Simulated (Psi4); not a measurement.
**CuCl: single-point calculation**

System: CuCl.
Method: MP2/aug-cc-pVDZ, RHF (Psi4 1.11).

The geometry comes from this level: PBE0-D4/def2-TZVP.

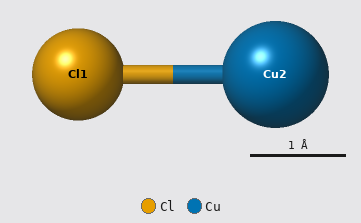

*The structure as given in the input (ball-and-stick view, seen on its broad side; atoms are numbered from 1 in the order of the input). Sticks mark near contacts.*

### The input (input.dat)
```
memory 1.6 GB

molecule {
  0 1
  Cl     0.898300    -0.345200     0.446400
  Cu    -0.868800     0.285000    -0.442400
  symmetry c1
}

set {
  basis           aug-cc-pVDZ
  scf_type        df
  num_frozen_docc 10
  guess           huckel
}

e, wfn = energy('mp2', return_wfn=True)
```

Command:
```bash
psi4 input.dat output.dat -n 1
```

### The program's output
```
Psi4 1.11 release

   => Loading Basis Set <=

    Name: AUG-CC-PVDZ
    Role: ORBITAL
    Keyword: BASIS

         ---------------------------------------------------------
                                   SCF
                              RHF Reference
                        1 Threads,   1525 MiB Core
         ---------------------------------------------------------

  ==> Geometry <==

    Molecular point group: c1
    Full point group: C_inf_v

    Geometry (in Angstrom), charge = 0, multiplicity = 1:

       Center              X                  Y                   Z               Mass
    ------------   -----------------  -----------------  -----------------  -----------------
         CL          -0.000000000000     0.000000000000     1.334460353147    34.968852682000
         CU           0.000000000000    -0.000000000000    -0.741535766791    62.929597720000

  Running in c1 symmetry.

  Rotational constants: A = ************  B =      0.17401  C =      0.17401 [cm^-1]
  Rotational constants: A = ************  B =   5216.79298  C =   5216.79298 [MHz]
  Nuclear repulsion =  125.667077291083629

  Charge       = 0
  Multiplicity = 1
  Electrons    = 46
  Nalpha       = 23
  Nbeta        = 23

  ==> Algorithm <==

  SCF Algorithm Type is DF.
  DIIS enabled.
  MOM disabled.
  Fractional occupation disabled.
  Guess Type is HUCKEL.
  Energy threshold   = 1.00e-08
  Density threshold  = 1.00e-08
  Integral threshold = 1.00e-12

  ==> Primary Basis <==

  Basis Set: AUG-CC-PVDZ
    Blend: AUG-CC-PVDZ
    Number of shells: 30
    Number of basis functions: 86
    Number of Cartesian functions: 98
    Spherical Harmonics?: true
    Max angular momentum: 3

   => Loading Basis Set <=

    Name: (AUG-CC-PVDZ AUX)
    Role: JKFIT
    Keyword: DF_BASIS_SCF

  ==> Integral Setup <==

  DFHelper Memory: AOs need 0.025 GiB; user supplied 1.118 GiB.
  SCF_SUBTYPE=INCORE selected. In-core MEM_DF algorithm will be used.
  Using in-core AOs.

  ==> MemDFJK: Density-Fitted J/K Matrices <==

    J tasked:                   Yes
    K tasked:                   Yes
    wK tasked:                   No
    Memory [MiB]:              1144
    Algorithm:                 Core
    Schwarz Cutoff:           1E-12
    Mask sparsity (%):       0.0000
    Fitting Condition:        1E-10

   => Auxiliary Basis Set <=

  Basis Set: (AUG-CC-PVDZ AUX)
    Blend: AUG-CC-PVDZ-JKFIT + DEF2-UNIVERSAL-JKFIT
    Number of shells: 98
    Number of basis functions: 392
    Number of Cartesian functions: 527
    Spherical Harmonics?: true
    Max angular momentum: 6

  Minimum eigenvalue in the overlap matrix is 9.3848564073E-04.
  Reciprocal condition number of the overlap matrix is 1.9882856224E-04.
    Using symmetric orthogonalization.

  ==> Pre-Iterations <==

   -------------------------------------------------------
    Irrep   Nso     Nmo     Nalpha   Nbeta   Ndocc  Nsocc
   -------------------------------------------------------
     A         86      86      23      23      23       0
   -------------------------------------------------------
    Total      86      86      23      23      23       0
   -------------------------------------------------------

  ==> Iterations <==

                           Total Energy        Delta E     RMS |[F,P]|

   @DF-RHF iter   1: -2096.26302491217166   -2.09626e+03   3.83888e-02 ADIIS/DIIS
   @DF-RHF iter   2: -2056.21067949588860    4.00523e+01   7.87729e-02 ADIIS/DIIS
   @DF-RHF iter   3: -2098.36495621144923   -4.21543e+01   1.02404e-02 ADIIS/DIIS
   @DF-RHF iter   4: -2098.52610045810025   -1.61144e-01   1.01050e-03 ADIIS/DIIS
   @DF-RHF iter   5: -2098.53077777014187   -4.67731e-03   3.62331e-04 ADIIS/DIIS
   @DF-RHF iter   6: -2098.53139366118876   -6.15891e-04   2.11636e-04 ADIIS/DIIS
   @DF-RHF iter   7: -2098.53155002058656   -1.56359e-04   6.88486e-05 DIIS
   @DF-RHF iter   8: -2098.53159595942179   -4.59388e-05   1.83728e-05 DIIS
   @DF-RHF iter   9: -2098.53160250649080   -6.54707e-06   8.46852e-06 DIIS
   @DF-RHF iter  10: -2098.53160396714838   -1.46066e-06   5.39173e-06 DIIS
   @DF-RHF iter  11: -2098.53160436651478   -3.99366e-07   1.79228e-06 DIIS
   @DF-RHF iter  12: -2098.53160441525188   -4.87371e-08   3.33718e-07 DIIS
   @DF-RHF iter  13: -2098.53160441702221   -1.77033e-09   7.20069e-08 DIIS
   @DF-RHF iter  14: -2098.53160441710634   -8.41283e-11   2.02977e-08 DIIS
   @DF-RHF iter  15: -2098.53160441711179   -5.45697e-12   4.57289e-09 DIIS
  Energy and wave function converged.

  ==> Post-Iterations <==

    Orbital Energies [Eh]
    ---------------------

    Doubly Occupied:

       1A   -328.843428     2A   -104.752574     3A    -40.869566
       4A    -35.669722     5A    -35.669722     6A    -35.667076
       7A    -10.479013     8A     -7.945855     9A     -7.944223
      10A     -7.944223    11A     -5.060827    12A     -3.376965
      13A     -3.373104    14A     -3.373104    15A     -1.000348
      16A     -0.550595    17A     -0.550595    18A     -0.549458
      19A     -0.540313    20A     -0.540313    21A     -0.409950
      22A     -0.389724    23A     -0.389724

    Virtual:

      24A     -0.018013    25A      0.027651    26A      0.027651
      27A      0.038442    28A      0.046658    29A      0.100416
      30A      0.100416    31A      0.136854    32A      0.173927
      33A      0.188935    34A      0.188935    35A      0.190232
      36A      0.190232    37A      0.240917    38A      0.248762
      39A      0.248762    40A      0.261737    41A      0.352153
      42A      0.352153    43A      0.374220    44A      0.507589
      45A      0.548283    46A      0.548283    47A      0.625949
      48A      0.625949    49A      0.694031    50A      0.736021
      51A      0.736021    52A      0.841503    53A      0.841503
      54A      0.939055    55A      1.030179    56A      1.030179
      57A      1.219151    58A      1.436672    59A      1.479361
      60A      1.479361    61A      1.509825    62A      1.509825
      63A      1.534135    64A      1.669196    65A      1.669196
      66A      1.696997    67A      1.696997    68A      1.735406
      69A      1.735406    70A      1.823709    71A      1.896497
      72A      1.896497    73A      1.939463    74A      2.502679
      75A      3.418145    76A      3.418145    77A      3.485536
      78A      3.485536    79A      3.563084    80A      6.282229
      81A      6.282229    82A      6.298287    83A      6.298287
      84A      6.407452    85A      6.407452    86A      6.634825

    Final Occupation by Irrep:
              A
    DOCC [    23 ]
    NA   [    23 ]
    NB   [    23 ]

  @DF-RHF Final Energy: -2098.53160441711179

   => Energetics <=

    Nuclear Repulsion Energy =            125.6670772910836291
    One-Electron Energy =               -3176.6165198905209763
    Two-Electron Energy =                 952.4178381823252266
    Total Energy =                      -2098.5316044171117937

Computation Completed

Properties will be evaluated at   0.000000,   0.000000,   0.000000 [a0]

Properties computed using the SCF density matrix

 Multipole Moments:

 ------------------------------------------------------------------------------------
     Multipole            Electronic (a.u.)      Nuclear  (a.u.)        Total (a.u.)
 ------------------------------------------------------------------------------------

 L = 1.  Multiply by 2.5417464519 to convert [e a0] to [Debye]
 Dipole X            :         -0.0000000           -0.0000000           -0.0000000
 Dipole Y            :         -0.0000000            0.0000000           -0.0000000
 Dipole Z            :         -4.7676619            2.2323122           -2.5353497
 Magnitude           :                                                    2.5353497

 ------------------------------------------------------------------------------------

	total time  =         16 seconds =       0.27 minutes

  //>>>>>>>>>>>>>>>>>>>>>>>>>>>>>>>>>>>//
  //               DFMP2               //
  //<<<<<<<<<<<<<<<<<<<<<<<<<<<<<<<<<<<//

   => Loading Basis Set <=

    Name: (AUG-CC-PVDZ AUX)
    Role: RIFIT
    Keyword: DF_BASIS_MP2

	 --------------------------------------------------------
	                          DF-MP2
	      2nd-Order Density-Fitted Moller-Plesset Theory
	              RMP2 Wavefunction,   1 Threads

	 --------------------------------------------------------

   => Auxiliary Basis Set <=

  Basis Set: (AUG-CC-PVDZ AUX)
    Blend: AUG-CC-PVDZ-RI + DEF2-QZVPP-RI
    Number of shells: 90
    Number of basis functions: 408
    Number of Cartesian functions: 586
    Spherical Harmonics?: true
    Max angular momentum: 6

	 --------------------------------------------------------
	                 NBF =    86, NAUX =   408
	 --------------------------------------------------------
	   CLASS    FOCC     OCC    AOCC    AVIR     VIR    FVIR
	   PAIRS      10      23      13      63      63       0
	 --------------------------------------------------------

	-----------------------------------------------------------
	 ==================> DF-MP2 Energies <====================
	-----------------------------------------------------------
	 Reference Energy          =   -2098.5316044171117937 [Eh]
	 Singles Energy            =      -0.0000000000000000 [Eh]
	 Same-Spin Energy          =      -0.2954880736087862 [Eh]
	 Opposite-Spin Energy      =      -0.5563476770835517 [Eh]
	 Correlation Energy        =      -0.8518357506923379 [Eh]
	 Total Energy              =   -2099.3834401678041104 [Eh]
	-----------------------------------------------------------
	 ================> DF-SCS-MP2 Energies <==================
	-----------------------------------------------------------
	 SCS Same-Spin Scale       =       0.3333333333333333 [-]
	 SCS Opposite-Spin Scale   =       1.2000000000000000 [-]
	 SCS Same-Spin Energy      =      -0.0984960245362621 [Eh]
	 SCS Opposite-Spin Energy  =      -0.6676172125002621 [Eh]
	 SCS Correlation Energy    =      -0.7661132370365241 [Eh]
	 SCS Total Energy          =   -2099.2977176541485278 [Eh]
	-----------------------------------------------------------

	total time  =          2 seconds =       0.03 minutes

    Psi4 run time: 0:00:18.34
```

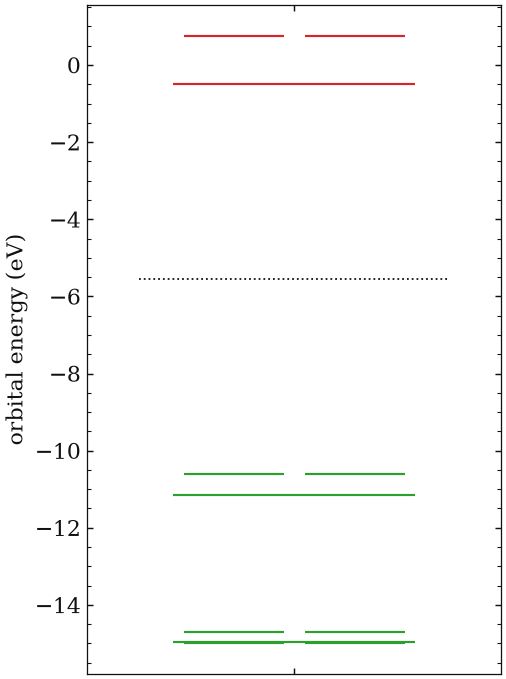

*Orbital energies near the frontier (SCF reference); the dotted line parts filled from empty levels, and levels within 0.02 eV of each other stand side by side.*

Highest filled −10.60 eV, lowest empty −0.49 eV, 10.11 eV apart.

### Results in brief

- outcome: converged
- total energy: −2099.383440 hartree
- SCF energy: −2098.531604 hartree
- MP2 energy: −2099.383440 hartree
- correlation energy: −0.851836 hartree
- basis functions: 86
- HOMO of the SCF reference: −10.60 eV
- LUMO of the SCF reference: −0.49 eV
- hardware: 1 thread of Intel Xeon @ 2.50GHz (Skylake/Cascade Lake), 192 GiB of memory available, shared host
- wall time: 20 s
- peak memory: 0.73 GiB
